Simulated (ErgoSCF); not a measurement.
# BH3 (borane): B3LYP5/Turbomole-SV

Aim: the vertical electron affinity of BH3 (borane) at B3LYP5/Turbomole-SV, from 2 runs. 

The results are computed with ErgoSCF 3.8.

3 further runs of the same task are left out: 1 that didn't finish, 2 set aside as unsound or not needed.

## Step 1: The structure to begin with

The species is BH3 (4 atoms), meant as a singlet with charge 0. SMILES: `B`. Geometry: relaxed at PBE0-D4/def2-TZVP.

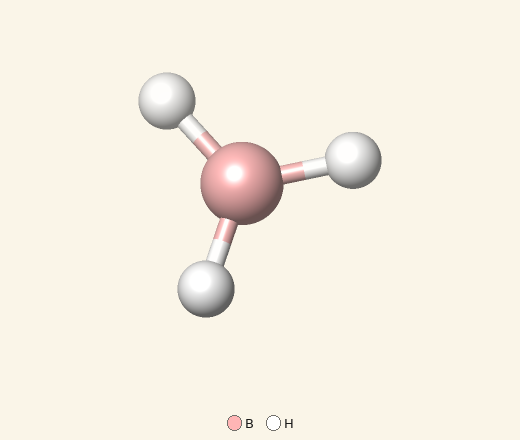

The structure, seen from a chosen angle (boron pink, hydrogen white).

## Step 2: A single-point energy at B3LYP5/Turbomole-SV

File input.ego:

```
set_nthreads("env")
molecule_inline
B    0.02626719  -0.02853486  -0.00963760
H    1.85608900   0.72130846   1.07487622
H   -0.52194236  -2.21438107   0.08125822
H   -1.25553404   1.40765699  -1.18466931
EOF
scf.max_number_of_iterations = 150
basis = "Turbomole-SV"
tmpdir = "."
charge = 0
scf.output_mulliken_pop = 1
XC.type = "GC2"
run "B3LYP"
```

The run is started by

```console
ergo < input.ego
```

Standard output:

```text
[...]
INDF Weighted mixed functional:
[...]
INSC Energy   1 =         -7.41434686203
[...]
INDE PURIFICATION CONVERGED after 33 iterations
[...]
INDE PURIFICATION CONVERGED after 26 iterations
[...]
INDE PURIFICATION CONVERGED after 25 iterations
[...]
INDE PURIFICATION CONVERGED after 25 iterations
[...]
INDE E(LUMO) - E(HOMO) <=          0.31403104479 =          8.54522009379 eV
[...]
INSC Energy   9 =        -26.55984577514  ( diff     -0.000000000000732 )
[...]
RESC CONVERGED after   9 iterations.
RESC FINAL ENERGY:        -26.55984577514
[...]
INSC SCF: dipole_moment_x [atomic units] =       0.00002705
INSC SCF: dipole_moment_y [atomic units] =      -0.00000998
INSC SCF: dipole_moment_z [atomic units] =      -0.00006333
[...]
```

It took 1.1 s on 1 thread of Arm Neoverse V1, shared host; peak memory 0.26 GiB.

## Step 3: The doublet anion, same level

File ergo.in:

```
set_nthreads(1)
molecule_inline
B    0.02626719  -0.02853486  -0.00963760
H    1.85608900   0.72130846   1.07487622
H   -0.52194236  -2.21438107   0.08125822
H   -1.25553404   1.40765699  -1.18466931
EOF
XC.type = "GC2"
spin_polarization = 1
scf.output_mulliken_pop = 1
basis = "Turbomole-SV"
charge = -1
scf.max_number_of_iterations = 150
tmpdir = "."
run "B3LYP"
```

The run is started by

```console
ergo < ergo.in
```

Standard output:

```text
[...]
INDF Weighted mixed functional:
[...]
INSC Energy   1 =         -7.65091524388
[...]
INDE PURIFICATION CONVERGED after 23 iterations
[...]
INDE PURIFICATION CONVERGED after 33 iterations
[...]
INDE PURIFICATION CONVERGED after 25 iterations
[...]
INDE E(LUMO) - E(HOMO) <=          0.34359952164 =          9.34981934195 eV
[...]
INSC Energy  12 =        -26.53807789520  ( diff     -0.000000000000561 )
[...]
RESC CONVERGED after  12 iterations.
RESC FINAL ENERGY:        -26.53807789520
RESC FINAL <S2> =          0.75258835433
[...]
INSC SCF: dipole_moment_x [atomic units] =      -0.02631385
INSC SCF: dipole_moment_y [atomic units] =       0.02854382
INSC SCF: dipole_moment_z [atomic units] =       0.00965341
[...]
```

It took 1.9 s on 1 thread of Arm Neoverse V1, shared host; peak memory 0.26 GiB.

## Step 4: Summary of results

At B3LYP5/Turbomole-SV:

| quantity | value |
| --- | --- |
| singlet BH3: total energy | -26.55985 Eh |
| singlet BH3: dipole moment | 0.00 D |
| doublet anion: total energy | -26.53808 Eh |
| doublet anion: ⟨S²⟩ | 0.753 |
| vertical electron affinity (to the doublet anion) | -0.592 eV |

**Reading.** The anion lies 0.59 eV (13.7 kcal/mol) above the neutral: the electron isn't bound at this level, and such a value depends on the basis. Without diffuse functions anions come out too high. Mulliken charges (singlet BH3) run from -0.04 on H2 to +0.13 on B1; they depend strongly on the basis.
